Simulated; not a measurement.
# ErAgC: from a guess to a relaxed structure, part 2 of 3

Aim: relax a trial structure of ErAgC and see where it ends.

DFT PBE, scalar-relativistic, plane waves, PAW; 4f electrons in the core of a trivalent norm-conserving potential. Earlier steps stand in the parts before.

### Step 3. A loose first relaxation

Input file input.yaml:

```yaml
crystal:
  lattice:
    - [3.87323009, 0.0, 0.0]
    - [0.0, 3.87323009, 0.0]
    - [0.0, 0.0, 4.61089929]
  atoms:
    - { symbol: Er, position: [0.0, 0.0, 0.0] }
    - { symbol: Ag, position: [0.5, 0.5, 0.0] }
    - { symbol: C, position: [0.0, 0.0, 0.5] }
basis:
  ecutwfc: 770
kpoints:
  mp_grid: { grid: [4, 4, 4] }
hamiltonian:
  xc: pbe
  pseudopotentials:
    kind: paw
    paw: { Er: "pseudopotentials/pbe/nc/lanthanide_3plus/Er.nc.paw" }
scf:
  occupations: { method: gaussian, width: 0.1 }
  lower_state_search: "off"
output:
  forces: true
  stress: true
  eigenvalues: true
relax:
  adjacent_minimum: "off"
  f_tol: 0.04
  max_steps: 70
  cell: { stress_tol: 0.4 }
```

Launch:

```
> dft run input.yaml --threads 1 --pin off --max-ram 2560MiB --backend cpu --events-out ev --progress --plain --runs-dir out
```

Output:

```text
Warning: RAYON_NUM_THREADS=1 ignored (pool sized by the plan → 1); use --threads N
Er: read from a norm-conserving record beside PAW files; such a site has no one-centre terms, and under a hybrid no exact exchange with its core (scaled_semilocal), whatever hamiltonian.pseudopotentials.frozen_core_exchange says
Engine: dft, aarch64-unknown-linux-gnu
Pseudopotentials: kind: paw
Pseudopotential: Er, nc, valence charge 11, recommended cutoff 761.918815 eV (normal), <dir>
Pseudopotential: Ag, paw, valence charge 19, recommended cutoff 420 eV (normal), Ag.paw
Pseudopotential: C, paw, valence charge 4, recommended cutoff 420 eV (normal), C.paw
Functional definition: PBE
  parameter kappa = 0.804
  parameter beta = 0.06672455060314922
  exchange = pbe_x(kappa = kappa, mu = beta*pi^2/3)
  correlation = pbe_c(beta = beta)
Crystal: 3 atoms, lattice volume = 69.172 Å³
Basis set: ecut = 770 eV, 3381 PW (Γ), exchange–correlation on 72×72×90 points (8 copies of the dense FFT grid, shifted against one another)
Bands: 21, of which v1, the nominal top of the filled ones, is band 17 counted from 1 (16 counted from 0)
Symmetry: 16 space group operations
Space group: P4/mmm (ITA 123), of the structure as read, at distance tolerance 4.1e-5 Å
k-points: 18 of 64
Non-local potential: Er, projectors of the file, l = 0: 2, l = 1: 2, l = 2: 2, l = 3: 1
Non-local potential: Ag, projectors of the file, l = 0: 3, l = 1: 2, l = 2: 2, l = 3: 1
Non-local potential: C, projectors of the file, l = 0: 2, l = 1: 2, l = 2: 1
PAW form: soft (Blöchl's): semilocal exchange-correlation on the pseudo side does not see the compensation charge
PAW one-centre angular grid: Ag, 590 points (default); XC on 64 Gauss nodes
PAW one-centre angular grid: C, 110 points (default); XC on 64 Gauss nodes
Initial density: superposition of atomic densities (chi_scale 0.1, normalization cell, long waves kept (reshape's long-wave potential 0.00 eV rms))
Initial wavefunctions: pseudopotential atomic-orbital guess
Functional: x = pbe(κ = 0.804, μ = 0.2195149727645171), c = pbe(β = 0.06672455060314922)
SCF iter   1: F=—  HF=-9066.858027 eV  |F-HF|=—  |Δ(HF+E_count)|=         —  Δρ=1.05e-1  dr2=1.27e1  ethr=3.10e-3  ⟨swp⟩=4.8  Hψ=1438  notcnv=0
preconditioner: auto → LDOS  [metal: Δε(μ)=0.020 eV  Ē_g=4.956 eV  σ=0.100 eV  W_gap=0.11  n_scr=18 (ndim 8)  ℏωp=18.9 eV  f_vac=0.011  D(μ)=3.44/eV (n_scr^D=28)  β→1.0]
SCF iter   2: F=—  HF=-9065.758223 eV  |F-HF|=—  |Δ(HF+E_count)|=    1.10e0  Δρ=7.26e-2  dr2=3.33e0  ethr=3.10e-3  ⟨swp⟩=3.4  Hψ=1055  notcnv=0  defer=1
SCF iter   3: F=—  HF=-9064.921388 eV  |F-HF|=—  |Δ(HF+E_count)|=   8.37e-1  Δρ=2.26e-2  dr2=6.56e-1  ethr=3.10e-3  ⟨swp⟩=2.2  Hψ=904  notcnv=0  defer=1
SCF iter   4: F=—  HF=-9064.834780 eV  |F-HF|=—  |Δ(HF+E_count)|=   8.66e-2  Δρ=9.38e-3  dr2=1.66e-1  ethr=1.93e-3  ⟨swp⟩=2.3  Hψ=585  notcnv=0  defer=3
SCF iter   5: F=—  HF=-9064.803190 eV  |F-HF|=—  |Δ(HF+E_count)|=   3.16e-2  Δρ=4.02e-3  dr2=2.73e-2  ethr=4.88e-4  ⟨swp⟩=1.9  Hψ=413  notcnv=0  defer=3
SCF iter   6: F=—  HF=-9064.797713 eV  |F-HF|=—  |Δ(HF+E_count)|=   5.48e-3  Δρ=5.03e-4  dr2=2.24e-4  ethr=8.04e-5  ⟨swp⟩=1.9  Hψ=590  notcnv=0  defer=3
SCF iter   7: F=—  HF=-9064.797728 eV  |F-HF|=—  |Δ(HF+E_count)|=   1.55e-5  Δρ=2.37e-4  dr2=9.33e-5  ethr=6.58e-7  ⟨swp⟩=2.2  Hψ=579  notcnv=0  defer=3
SCF iter   8: F=—  HF=-9064.797697 eV  |F-HF|=—  |Δ(HF+E_count)|=   3.15e-5  Δρ=6.03e-5  dr2=4.32e-6  ethr=2.74e-7  ⟨swp⟩=1.8  Hψ=408  notcnv=0  defer=3
SCF iter   9: F=—  HF=-9064.797696 eV  |F-HF|=—  |Δ(HF+E_count)|=   7.52e-7  Δρ=8.84e-6  dr2=1.07e-7  ethr=1.27e-8  ⟨swp⟩=2.0  Hψ=500  notcnv=0  defer=3
SCF iter  10: F=-9064.797696 eV  HF=-9064.797696 eV  |F-HF|=1.91e-10  |Δ(HF+E_count)|=   1.52e-8  Δρ=9.10e-7  dr2=4.18e-10  ethr=2.94e-10  ⟨swp⟩=6.5  Hψ=1573  notcnv=0
SCF 1 converged in 10 iterations: F = -9064.797696 eV  dr2 = 4.18e-10
relax step   1: F+E_penalty+E_count = -9064.79769585 eV  Δ(F+E_penalty+E_count) = +0.000e0 eV  max|allowed force component| = 1.348e-30 eV/Å  Δτ_max = 0.0000 Å  P = +5.582 GPa  Ω = 69.172 Å³  (10 SCF iters, dr2 threshold 1.00e-7 eV, accepted)
Crystal: 3 atoms, lattice volume = 74.876 Å³
Basis set: ecut = 770 eV, 3601 PW (Γ), exchange–correlation on 72×72×90 points (8 copies of the dense FFT grid, shifted against one another)
Initial density: handed on by an earlier stage of this run
Initial wavefunctions: those handed on with the density
iter 1 solved again at ethr=4.15e-4 eV; its pass at ethr=3.10e-3 eV (dr2=1.41e-1 eV) is discarded
SCF iter   1: F=—  HF=-9065.142569 eV  |F-HF|=—  |Δ(HF+E_count)|=         —  Δρ=1.05e-2  dr2=1.41e-1  ethr=4.15e-4  ⟨swp⟩=1.0  Hψ=2481  notcnv=0
preconditioner: auto → LDOS  [metal: Δε(μ)=0.018 eV  Ē_g=6.100 eV  σ=0.100 eV  W_gap=0.10  n_scr=18 (ndim 8)  ℏωp=18.2 eV  f_vac=0.031  D(μ)=2.95/eV (n_scr^D=26)  β→1.0]
SCF iter   2: F=—  HF=-9065.134466 eV  |F-HF|=—  |Δ(HF+E_count)|=   8.10e-3  Δρ=1.32e-2  dr2=1.24e-1  ethr=4.15e-4  ⟨swp⟩=2.8  Hψ=774  notcnv=0
SCF iter   3: F=—  HF=-9065.106158 eV  |F-HF|=—  |Δ(HF+E_count)|=   2.83e-2  Δρ=2.15e-3  dr2=8.10e-3  ethr=3.65e-4  ⟨swp⟩=2.0  Hψ=715  notcnv=0  defer=3
SCF iter   4: F=—  HF=-9065.104411 eV  |F-HF|=—  |Δ(HF+E_count)|=   1.75e-3  Δρ=8.56e-4  dr2=7.85e-4  ethr=2.38e-5  ⟨swp⟩=2.4  Hψ=574  notcnv=0  defer=3
SCF iter   5: F=—  HF=-9065.104247 eV  |F-HF|=—  |Δ(HF+E_count)|=   1.64e-4  Δρ=1.23e-4  dr2=1.10e-5  ethr=2.31e-6  ⟨swp⟩=2.1  Hψ=541  notcnv=0  defer=3
SCF iter   6: F=—  HF=-9065.104242 eV  |F-HF|=—  |Δ(HF+E_count)|=   5.15e-6  Δρ=1.57e-5  dr2=1.43e-7  ethr=8.82e-10  ⟨swp⟩=6.6  Hψ=2152  notcnv=0
SCF iter   7: F=-9065.104242 eV  HF=-9065.104242 eV  |F-HF|=4.64e-9  |Δ(HF+E_count)|=   9.43e-8  Δρ=4.25e-6  dr2=1.38e-8  ethr=4.22e-10  ⟨swp⟩=2.8  Hψ=1472  notcnv=0
SCF 2 converged in 7 iterations: F = -9065.104242 eV  dr2 = 1.38e-8
relax step   2: F+E_penalty+E_count = -9065.10424204 eV  Δ(F+E_penalty+E_count) = -3.065e-1 eV  max|allowed force component| = 1.735e-29 eV/Å  Δτ_max = 0.0000 Å  P = +1.791 GPa  Ω = 74.876 Å³  energy of the carried Pulay correction = -1.334e-4 eV  (7 SCF iters, dr2 threshold 3.00e-7 eV, accepted)
Crystal: 3 atoms, lattice volume = 77.675 Å³
Basis set: ecut = 770 eV, 3745 PW (Γ), exchange–correlation on 72×72×90 points (8 copies of the dense FFT grid, shifted against one another)
iter 1 solved again at ethr=1.04e-4 eV; its pass at ethr=3.10e-3 eV (dr2=3.54e-2 eV) is discarded
SCF iter   1: F=—  HF=-9065.163292 eV  |F-HF|=—  |Δ(HF+E_count)|=         —  Δρ=5.18e-3  dr2=3.61e-2  ethr=1.04e-4  ⟨swp⟩=1.0  Hψ=2171  notcnv=0
preconditioner: auto → LDOS  [metal: Δε(μ)=0.049 eV  Ē_g=5.884 eV  σ=0.100 eV  W_gap=0.26  n_scr=18 (ndim 8)  ℏωp=17.9 eV  f_vac=0.032  D(μ)=3.55/eV (n_scr^D=28)  β→1.0]
SCF iter   2: F=—  HF=-9065.161499 eV  |F-HF|=—  |Δ(HF+E_count)|=   1.79e-3  Δρ=6.15e-3  dr2=2.97e-2  ethr=1.04e-4  ⟨swp⟩=2.0  Hψ=706  notcnv=0
SCF iter   3: F=—  HF=-9065.155253 eV  |F-HF|=—  |Δ(HF+E_count)|=   6.25e-3  Δρ=1.29e-3  dr2=3.39e-3  ethr=8.72e-5  ⟨swp⟩=2.0  Hψ=623  notcnv=0
SCF iter   4: F=—  HF=-9065.154644 eV  |F-HF|=—  |Δ(HF+E_count)|=   6.09e-4  Δρ=4.87e-4  dr2=2.94e-4  ethr=9.96e-6  ⟨swp⟩=1.9  Hψ=440  notcnv=0
SCF iter   5: F=—  HF=-9065.154544 eV  |F-HF|=—  |Δ(HF+E_count)|=   9.94e-5  Δρ=6.10e-5  dr2=4.99e-6  ethr=8.64e-7  ⟨swp⟩=2.3  Hψ=566  notcnv=0
SCF iter   6: F=-9065.154545 eV  HF=-9065.154545 eV  |F-HF|=8.07e-9  |Δ(HF+E_count)|=   8.79e-7  Δρ=1.14e-5  dr2=8.49e-8  ethr=8.82e-10  ⟨swp⟩=5.9  Hψ=1984  notcnv=0
SCF 3 converged in 6 iterations: F = -9065.154545 eV  dr2 = 8.49e-8
relax step   3: F+E_penalty+E_count = -9065.15454528 eV  Δ(F+E_penalty+E_count) = -5.030e-2 eV  max|allowed force component| = 3.179e-29 eV/Å  Δτ_max = 0.0000 Å  P = +0.668 GPa  Ω = 77.675 Å³  energy of the carried Pulay correction = -1.949e-4 eV  (6 SCF iters, dr2 threshold 3.00e-7 eV, accepted)
Crystal: 3 atoms, lattice volume = 80.304 Å³
Basis set: ecut = 770 eV, 3897 PW (Γ), exchange–correlation on 72×72×90 points (8 copies of the dense FFT grid, shifted against one another)
iter 1 solved again at ethr=4.70e-5 eV; its pass at ethr=3.10e-3 eV (dr2=1.60e-2 eV) is discarded
SCF iter   1: F=—  HF=-9065.165144 eV  |F-HF|=—  |Δ(HF+E_count)|=         —  Δρ=3.42e-3  dr2=1.64e-2  ethr=4.70e-5  ⟨swp⟩=1.1  Hψ=2187  notcnv=0
preconditioner: auto → LDOS  [metal: Δε(μ)=0.063 eV  Ē_g=5.782 eV  σ=0.100 eV  W_gap=0.33  n_scr=18 (ndim 8)  ℏωp=17.6 eV  f_vac=0.039  D(μ)=3.45/eV (n_scr^D=26)  β→1.0]
SCF iter   2: F=—  HF=-9065.164927 eV  |F-HF|=—  |Δ(HF+E_count)|=   2.17e-4  Δρ=4.85e-3  dr2=1.71e-2  ethr=4.70e-5  ⟨swp⟩=2.8  Hψ=739  notcnv=0
SCF iter   3: F=—  HF=-9065.160747 eV  |F-HF|=—  |Δ(HF+E_count)|=   4.18e-3  Δρ=7.26e-4  dr2=6.96e-4  ethr=4.70e-5  ⟨swp⟩=2.0  Hψ=591  notcnv=0
SCF iter   4: F=—  HF=-9065.160548 eV  |F-HF|=—  |Δ(HF+E_count)|=   1.99e-4  Δρ=2.42e-4  dr2=7.02e-5  ethr=2.05e-6  ⟨swp⟩=2.2  Hψ=521  notcnv=0
SCF iter   5: F=—  HF=-9065.160486 eV  |F-HF|=—  |Δ(HF+E_count)|=   6.24e-5  Δρ=3.24e-5  dr2=6.03e-7  ethr=2.07e-7  ⟨swp⟩=2.3  Hψ=621  notcnv=0
SCF iter   6: F=-9065.160486 eV  HF=-9065.160486 eV  |F-HF|=3.69e-9  |Δ(HF+E_count)|=   2.77e-7  Δρ=5.64e-6  dr2=2.70e-8  ethr=8.82e-10  ⟨swp⟩=7.1  Hψ=1727  notcnv=0
SCF 4 converged in 6 iterations: F = -9065.160486 eV  dr2 = 2.70e-8
relax step   4: F+E_penalty+E_count = -9065.16048582 eV  Δ(F+E_penalty+E_count) = -5.941e-3 eV  max|allowed force component| = 2.564e-29 eV/Å  Δτ_max = 0.0000 Å  P = -0.420 GPa  Ω = 80.304 Å³  energy of the carried Pulay correction = -2.515e-4 eV  (6 SCF iters, dr2 threshold 3.00e-7 eV, accepted)
Crystal: 3 atoms, lattice volume = 79.490 Å³
Basis set: ecut = 770 eV, 3881 PW (Γ), exchange–correlation on 72×72×90 points (8 copies of the dense FFT grid, shifted against one another)
iter 1 solved again at ethr=8.10e-6 eV; its pass at ethr=3.10e-3 eV (dr2=2.75e-3 eV) is discarded
SCF iter   1: F=—  HF=-9065.162204 eV  |F-HF|=—  |Δ(HF+E_count)|=         —  Δρ=1.28e-3  dr2=3.13e-3  ethr=8.10e-6  ⟨swp⟩=2.2  Hψ=2097  notcnv=0
preconditioner: auto → LDOS  [metal: Δε(μ)=0.051 eV  Ē_g=5.715 eV  σ=0.100 eV  W_gap=0.28  n_scr=18 (ndim 8)  ℏωp=17.7 eV  f_vac=0.034  D(μ)=3.21/eV (n_scr^D=26)  β→1.0]
SCF iter   2: F=—  HF=-9065.161766 eV  |F-HF|=—  |Δ(HF+E_count)|=   4.38e-4  Δρ=1.14e-3  dr2=8.61e-4  ethr=8.10e-6  ⟨swp⟩=2.0  Hψ=519  notcnv=0
SCF iter   3: F=—  HF=-9065.161570 eV  |F-HF|=—  |Δ(HF+E_count)|=   1.96e-4  Δρ=4.12e-4  dr2=2.20e-4  ethr=2.53e-6  ⟨swp⟩=2.0  Hψ=651  notcnv=0
SCF iter   4: F=—  HF=-9065.161487 eV  |F-HF|=—  |Δ(HF+E_count)|=   8.29e-5  Δρ=1.71e-4  dr2=5.62e-5  ethr=6.48e-7  ⟨swp⟩=1.2  Hψ=382  notcnv=0
SCF iter   5: F=—  HF=-9065.161478 eV  |F-HF|=—  |Δ(HF+E_count)|=   9.76e-6  Δρ=4.06e-5  dr2=3.15e-6  ethr=1.65e-7  ⟨swp⟩=1.8  Hψ=479  notcnv=0
SCF iter   6: F=-9065.161477 eV  HF=-9065.161477 eV  |F-HF|=5.21e-8  |Δ(HF+E_count)|=   4.09e-7  Δρ=6.20e-6  dr2=6.03e-8  ethr=8.82e-10  ⟨swp⟩=4.6  Hψ=1760  notcnv=0
SCF 5 converged in 6 iterations: F = -9065.161477 eV  dr2 = 6.03e-8
relax step   5: F+E_penalty+E_count = -9065.16147716 eV  Δ(F+E_penalty+E_count) = -9.913e-4 eV  max|allowed force component| = 8.415e-30 eV/Å  Δτ_max = 0.0000 Å  P = +0.039 GPa  Ω = 79.490 Å³  energy of the carried Pulay correction = -2.337e-4 eV  (6 SCF iters, dr2 threshold 3.00e-7 eV, accepted)
Basis set: ecut = 770 eV, 3881 PW (Γ), exchange–correlation on 80×80×90 points (8 copies of the dense FFT grid, shifted against one another)
Initial wavefunctions: pseudopotential atomic-orbital guess (no wavefunctions were taken with the density)
iter 1 solved again at ethr=1.05e-7 eV; its pass at ethr=3.10e-3 eV (dr2=3.57e-5 eV) is discarded
SCF iter   1: F=—  HF=-9065.163717 eV  |F-HF|=—  |Δ(HF+E_count)|=         —  Δρ=2.46e-4  dr2=2.62e-6  ethr=1.05e-7  ⟨swp⟩=3.3  Hψ=2574  notcnv=0
preconditioner: auto → LDOS  [metal: Δε(μ)=0.063 eV  Ē_g=5.738 eV  σ=0.100 eV  W_gap=0.33  n_scr=18 (ndim 8)  ℏωp=17.7 eV  f_vac=0.035  D(μ)=3.27/eV (n_scr^D=26)  β→1.0]
SCF iter   2: F=—  HF=-9065.163805 eV  |F-HF|=—  |Δ(HF+E_count)|=   8.85e-5  Δρ=1.07e-5  dr2=1.15e-8  ethr=7.71e-9  ⟨swp⟩=2.0  Hψ=612  notcnv=0
SCF iter   3: F=-9065.163805 eV  HF=-9065.163805 eV  |F-HF|=3.31e-10  |Δ(HF+E_count)|=   4.24e-8  Δρ=1.13e-6  dr2=6.73e-10  ethr=5.65e-12  ⟨swp⟩=7.1  Hψ=1832  notcnv=0
SCF 6 converged in 3 iterations: F = -9065.163805 eV  dr2 = 6.73e-10
relax step   6: F+E_penalty+E_count = -9065.16380523 eV  Δ(F+E_penalty+E_count) = -2.328e-3 eV  max|allowed force component| = 8.415e-30 eV/Å  Δτ_max = 0.0000 Å  P = +0.102 GPa  Ω = 79.490 Å³  stress off target by 1.76e-1 GPa  SCF on the basis re-selected at this cell (its energy is not comparable with the rows above)  (3 SCF iters)
basis re-selected at this cell: Δ(F+E_penalty+E_count) = -2.328e-3 eV, ΔP = +0.063 GPa vs the last step (what re-selecting the basis moved, of the pressure what is left beyond the Pulay correction that the steps carried, after the strain that the cell walked since its last selection, with what the two solves' SCF thresholds leave and, on support functions, any second-order correction that the steps lacked; it is no measure of the basis error at this ecutwfc). The dense FFT grid was sized anew with the basis: this SCF ran on 40×40×45 points, the steps before it on 36×36×45, so part of this shift can come from that change (see relax.cell in the input reference). This SCF's stress stands 1.76e-1 GPa from its target on what of the cell is left free (relax.cell.stress_tol is 4.00e-1 GPa) and its largest allowed force component is 8.41e-30 eV/Å (relax.f_tol is 4.00e-2 eV/Å): within both
SCF converged after 3 iterations
Free energy (F): -9065.163805 eV
Harris-Foulkes:  -9065.163805 eV  (|F-HF|=3.31e-10)
Internal energy: -9065.147461 eV  (E = F + TS)
E sigma→0 (E₀):  -9065.155633 eV
Entropy (-TS):   -0.016344 eV (-5.448 meV/atom)
Fermi energy:    6.320783 eV
--- Per-component energies (eV) ---
  E_band       = -602.826452
  E_kinetic    = 911.480394
  E_local      = -4440.826955  (includes V_loc(G=0)·N_el)
  E_nonlocal   = 102.443836
  E_hartree    = 1869.430163
  E_xc         = -542.423942
  E_vxc        = -496.297550  (∫ρ·V_xc dr)
  E_paw        = -4000.723927  (= ΣΔE_a)
  E_vpaw       = -418.487365  (= ΣTr[D̂ρ^β])
  E_aug_tail   = -0.000015  (compensation charges beyond the density's cutoff)
  E_ewald      = -2964.527016
  E_smearing   = -0.016344  (= −TS)
  E_closure    = -0.000000  (closes the sum)
  Σ components = -9065.163805   (vs F -9065.163805, Δ=0.00e0)
--- Forces (eV/Å), atoms counted from 1 ---
  atom   1  Er     0.00000000     0.00000000     0.00000000
  atom   2  Ag     0.00000000    -0.00000000     0.00000000
  atom   3  C      0.00000000     0.00000000     0.00000000
  max |Σ_I F_I| component: 1.26e-29 eV/Å
--- Stress (GPa, compression-positive) ---
        0.064367       0.000000       0.000000
        0.000000       0.064367       0.000000
        0.000000       0.000000       0.176064
  P = ⅓ Tr σ = 0.1016 GPa (1.016 kbar)
--- Band table (eV; the first three rows and the last of 18) ---
  k-point 0: bands = ["-85.1930", "-48.7698", "-48.7698", "-48.4799", "-43.5859", "-17.5721", "-17.5721", "-17.3381", "-2.5203", "1.8060", "1.8552", "2.0004", "2.6313", "2.6313", "3.7707", "7.0767", "7.0767", "7.3625", "8.8626", "10.6620", "10.6620"]
  k-point 1: bands = ["-85.1930", "-48.7698", "-48.7698", "-48.4800", "-43.5858", "-17.5702", "-17.5702", "-17.3665", "-1.9202", "1.8156", "1.8581", "1.9857", "2.5922", "2.5922", "3.9062", "5.7425", "6.5898", "6.5898", "8.9667", "10.3234", "11.5255"]
  k-point 2: bands = ["-85.1930", "-48.7698", "-48.7698", "-48.4800", "-43.5857", "-17.5683", "-17.5683", "-17.3946", "-1.0746", "1.8253", "1.8610", "1.9093", "2.5524", "2.5524", "3.4592", "4.9273", "6.2374", "6.2374", "9.0835", "9.1200", "11.5624"]
  k-point 17: bands = ["-85.1929", "-48.7703", "-48.7703", "-48.4800", "-43.5836", "-17.6132", "-17.6132", "-17.3846", "-0.7978", "1.8373", "2.3289", "2.3289", "2.4557", "2.5501", "4.2220", "5.6106", "5.6106", "5.6221", "8.7587", "8.7587", "10.3280"]
--- Relaxed structure (5 steps of the walk, 5 accepted, 1 SCFs on fresh bases) ---
  F+E_penalty+E_count = -9065.16380523 eV   max|allowed force component| = 8.415e-30 eV/Å   (the final SCF, on the basis selected at the relaxed cell)
  cell:  # Å, volume = 79.4899 Å³
    - [4.20971598187398, -2.2715016266216683e-33, 0.0]
    - [-2.2715016266216683e-33, 4.20971598187398, 0.0]
    - [0.0, 0.0, 4.485452975119976]
  atoms:
    - { symbol: Er, position: [-6.976269465804355e-36, 7.0005488258941605e-37, 0.0] }
    - { symbol: Ag, position: [0.5, 0.5, 0.0] }
    - { symbol: C, position: [3.3970871325654034e-36, -9.3273208345006e-37, 0.5] }
```

Run time: 23 s. Hardware: 1 thread of Arm Neoverse V2, shared host; peak memory 0.39 GiB.

Step by step:

| step | E - E(step 1) (eV/cell) | largest force component (eV/Å) | pressure (GPa) | volume (Å³) |
| --- | --- | --- | --- | --- |
| 1 | 0.0000 | 0.0000 | 5.58 | 69.17 |
| 2 | -0.3065 | 0.0000 | 1.79 | 74.88 |
| 3 | -0.3568 | 0.0000 | 0.67 | 77.68 |
| 4 | -0.3628 | 0.0000 | -0.42 | 80.30 |
| 5 | -0.3638 | 0.0000 | 0.04 | 79.49 |
| 6 | -0.3661 | 0.0000 | 0.10 | 79.49 |

Step 1 is the start. Step 6 repeats the geometry before it on a plane-wave basis chosen anew for that cell, so its energy need not be comparable with the rows above.

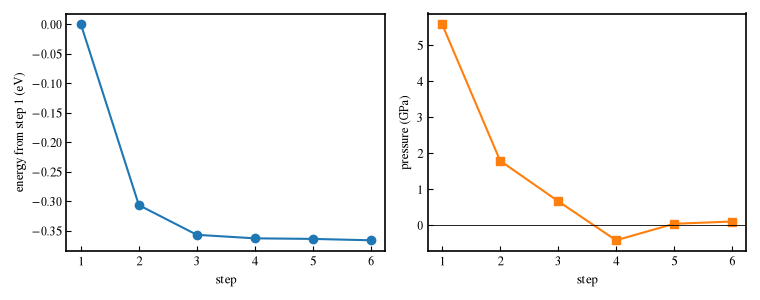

Energy and pressure along the relaxation.

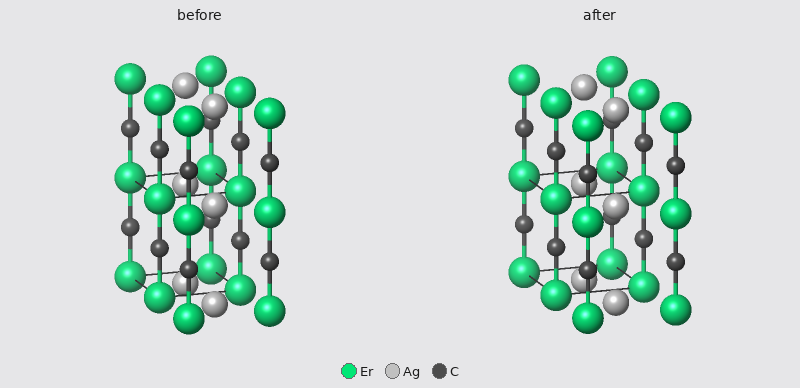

Before and after, at one scale.

|  | before | after | change |
| --- | --- | --- | --- |
| a (Å) | 3.873 | 4.210 | +8.7 % |
| b (Å) | 3.873 | 4.210 | +8.7 % |
| c (Å) | 4.611 | 4.485 | -2.7 % |
| volume (Å³/atom) | 23.06 | 26.50 | +14.9 % |
| shortest distance (Å) | 2.305 | 2.243 | -2.7 % |
| space group (0.01 Å) | P4/mmm | P4/mmm | same |

Forces and stress were held to the start's 16 operations: a distortion of lower symmetry was not tested.

(Part 2 of 3 ends here.)
